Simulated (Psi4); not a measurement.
## Run report: GeSiH$_{6}$, single-point calculation

System: GeSiH$_{6}$, multiplicity 3, SMILES [SiH3][GeH3].
Method: HF/3-21G, UHF (Psi4 1.11).

The run did not end well. The geometry is that of the parent species in another charge or spin state. The geometry comes from this level: PBE0-D4/def2-TZVP.

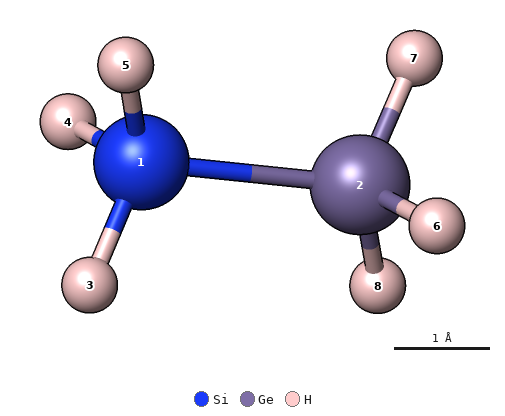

*The structure (ball-and-stick view, seen at a tilt; atoms are numbered from 1 in the order of the input). Sticks mark near contacts.*

Bond lengths as drawn: Ge–H 1.54 Å, Ge–Si 2.38 Å and H–Si 1.49 Å.

Input (run.py):
```python
import psi4

psi4.set_memory(2200000000)
psi4.set_num_threads(1)
psi4.set_output_file('run.log', False)

molecule = psi4.geometry("""
0 3
Si
Ge 1 2.377893
H 1 1.4868 2 110.09232
H 1 1.486777 3 108.82988 2 120.79651
H 1 1.486624 4 108.83762 3 -118.46533
H 2 1.537786 1 110.57223 5 59.65326
H 2 1.537914 6 108.322 1 121.31611
H 2 1.537848 6 108.32378 7 117.29583
symmetry c1
no_reorient
no_com
""")

psi4.set_options({
    'basis': '3-21G',
    'reference': 'uhf',
    'puream': True,
    'e_convergence': 1e-09,
    'd_convergence': 1e-06,
    'scf_type': 'pk',
    'maxiter': 150,
    'level_shift': 0.3,
    'level_shift_cutoff': 1e-09,
})

result = psi4.energy("hf", molecule=molecule)
print(f'hf energy: {result:.10f} Eh')
```

Launched with:
```bash
python run.py
```

The program's output:
```
h
    h
    h

    -----------------------------------------------------------------------

    Memory:     2.0 GiB
    Threads:    1
                ecpint, einsums, f̶o̶r̶t̶e̶, gauxc, gcp, g̶d̶m̶a̶, geometric, g̶p̶u̶_̶d̶f̶c̶c̶,
                i̶n̶t̶e̶g̶r̶a̶t̶o̶r̶x̶x̶, i̶p̶i̶, libefp, m̶d̶i̶, m̶p̶2̶d̶, m̶r̶c̶c̶, ooo,
                o̶p̶e̶n̶f̶e̶r̶m̶i̶o̶n̶p̶s̶i̶4̶, pcmsolver, p̶s̶i̶4̶f̶o̶c̶k̶c̶i̶, p̶s̶i̶x̶a̶s̶,
                p̶y̶e̶i̶n̶s̶u̶m̶s̶, r̶e̶s̶p̶, s̶i̶m̶i̶n̶t̶, s̶n̶s̶m̶p̶2̶,
                v̶2̶r̶d̶m̶_̶c̶a̶s̶s̶c̶f̶

   => Loading Basis Set <=

    Name: 3-21G
    Role: ORBITAL
    Keyword: BASIS

         ---------------------------------------------------------
                                   SCF
                              UHF Reference
                        1 Threads,   2098 MiB Core
         ---------------------------------------------------------

  ==> Geometry <==

    Molecular point group: c1
    Full point group: C1

    Geometry (in Angstrom), charge = 0, multiplicity = 3:

       Center              X                  Y                   Z               Mass
    ------------   -----------------  -----------------  -----------------  -----------------
         SI          -0.000016258076     0.000000449614    -1.695832434026    27.976926534650
         GE          -0.000016258076     0.000000449614     0.682060565974    73.921177761000
         H           -0.000016258076     1.396314259914    -2.206598508825     1.007825032230
         H           -1.208793910171    -0.698173867395    -2.207608809597     1.007825032230
         H            1.209448403289    -0.697613814581    -2.206303284004     1.007825032230
         H            1.250856204709     0.712822697515     1.222419989451     1.007825032230
         H           -0.007405940236    -1.439766256853     1.222612778941     1.007825032230
         H           -1.242444695246     0.726371522338     1.224032072904     1.007825032230

  Running in c1 symmetry.

  Rotational constants: A =      1.38641  B =      0.12026  C =      0.12026 [cm^-1]
  Rotational constants: A =  41563.56180  B =   3605.40287  C =   3605.39878 [MHz]
  Nuclear repulsion =  172.848351549781398

  Charge       = 0
  Multiplicity = 3
  Electrons    = 52
  Nalpha       = 27
  Nbeta        = 25

  ==> Algorithm <==

  SCF Algorithm Type is PK.
  DIIS enabled.
  MOM disabled.
  Fractional occupation disabled.
  Guess Type is SAD.
  Energy threshold   = 1.00e-09
  Density threshold  = 1.00e-06
  Integral threshold = 1.00e-12

  ==> Primary Basis <==

  Basis Set: 3-21G
    Blend: 3-21G
    Number of shells: 29
    Number of basis functions: 47
    Number of Cartesian functions: 48
    Spherical Harmonics?: true
    Max angular momentum: 2

  ==> Integral Setup <==

  Using in-core PK algorithm.
   Calculation information:
      Number of atoms:                   8
      Number of AO shells:              29
      Number of primitives:             57
      Number of atomic orbitals:        48
      Number of basis functions:        47

      Integral cutoff                 1.00e-12
      Number of threads:                 1

  Performing in-core PK
  Using 1273512 doubles for integral storage.
  We computed 81000 shell quartets total.
  Whereas there are 94830 unique shell quartets.

  ==> DiskJK: Disk-Based J/K Matrices <==

    J tasked:                  Yes
    K tasked:                  Yes
    wK tasked:                  No
    Memory [MiB]:             1573
    Schwarz Cutoff:          1E-12

  Minimum eigenvalue in the overlap matrix is 1.1868188442E-02.
  Reciprocal condition number of the overlap matrix is 3.1708190620E-03.
    Using symmetric orthogonalization.

  ==> Pre-Iterations <==

  SCF Guess: Superposition of Atomic Densities via on-the-fly atomic UHF (no occupation information).

   -------------------------
    Irrep   Nso     Nmo
   -------------------------
     A         47      47
   -------------------------
    Total      47      47
   -------------------------

  ==> Iterations <==

                        Total Energy        Delta E     RMS |[F,P]|

   @UHF iter SAD: -2351.72729943218292   -2.35173e+03   0.00000e+00
   @UHF iter   1: -2355.20442305914821   -3.47712e+00   1.82116e-02 ADIIS/DIIS/SHIFT
   @UHF iter   2: -2355.78144666983644   -5.77024e-01   2.58498e-03 ADIIS/DIIS/SHIFT
   @UHF iter   3: -2355.79920682842794   -1.77602e-02   1.17008e-03 ADIIS/DIIS/SHIFT
   @UHF iter   4: -2355.80486166278524   -5.65483e-03   6.30286e-04 ADIIS/DIIS/SHIFT
   @UHF iter   5: -2355.80751778758531   -2.65612e-03   4.01585e-04 ADIIS/DIIS/SHIFT
   @UHF iter   6: -2355.80915810463785   -1.64032e-03   3.65965e-04 ADIIS/DIIS/SHIFT
   @UHF iter   7: -2355.80983388087589   -6.75776e-04   3.77872e-04 ADIIS/DIIS/SHIFT
   @UHF iter   8: -2355.81023255789569   -3.98677e-04   3.91381e-04 ADIIS/DIIS/SHIFT
   @UHF iter   9: -2355.80994073768716    2.91820e-04   3.89770e-04 ADIIS/DIIS/SHIFT
[... 131 lines of further cycles ...]
   @UHF iter 141: -2355.80833863694306    9.97926e-07   4.58661e-05 DIIS/SHIFT
   @UHF iter 142: -2355.80834584583636   -7.20889e-06   4.44577e-05 DIIS/SHIFT
   @UHF iter 143: -2355.80835235500354   -6.50917e-06   4.40019e-05 DIIS/SHIFT
   @UHF iter 144: -2355.80835857557213   -6.22057e-06   4.38553e-05 DIIS/SHIFT
   @UHF iter 145: -2355.80836694126674   -8.36569e-06   4.36768e-05 DIIS/SHIFT
   @UHF iter 146: -2355.80837107011484   -4.12885e-06   4.41170e-05 DIIS/SHIFT
   @UHF iter 147: -2355.80836220404490    8.86607e-06   4.55478e-05 DIIS/SHIFT
   @UHF iter 148: -2355.80836256231805   -3.58273e-07   4.46649e-05 DIIS/SHIFT
   @UHF iter 149: -2355.80835762898778    4.93333e-06   4.51861e-05 DIIS/SHIFT
   @UHF iter 150: -2355.80835760365153    2.53362e-08   4.44073e-05 DIIS/SHIFT

PsiException: Could not converge SCF iterations in 150 iterations.

  Failed to converge.
```

Outcome:

| quantity | value |
| --- | --- |
| outcome | not converged |
| hardware | 1 thread of Intel Xeon @ 2.50GHz (Skylake/Cascade Lake), 192 GiB of memory available, shared host |
| wall time | 4.8 s |
| peak memory | 0.2 GiB |

The run did not converge: “psi4.driver.p4util.exceptions.SCFConvergenceError: Could not converge SCF iterations in 150 iterations.” Its last values are not results. Further notes kept with the run: occupations held by overlap or a lasting level shift; may not be the lowest state.
